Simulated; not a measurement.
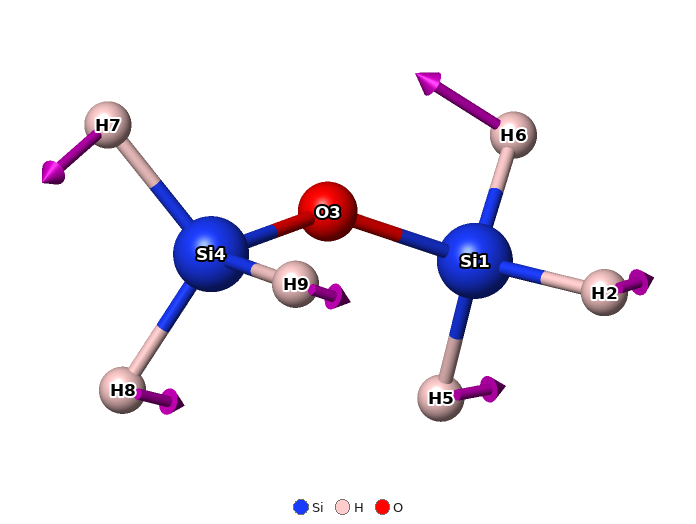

The arrows show one normal mode. Harmonic vibrations computed with RKS PBE0-D4/def2-TZVP at a stationary point of the same level.

Q: What kind of motion is it?

A: Mostly H–Si–O bending.

Q: Estimate its harmonic wavenumber.

A: 717 cm⁻¹; it is mode 6 of 21 counted from the lowest.

The PBE0-D4/def2-TZVP vibrational analysis behind this (9 atoms in its input) took 24 s (wall time) on 8 threads of Arm Neoverse V2. The host was shared with other jobs. The program was a development build.
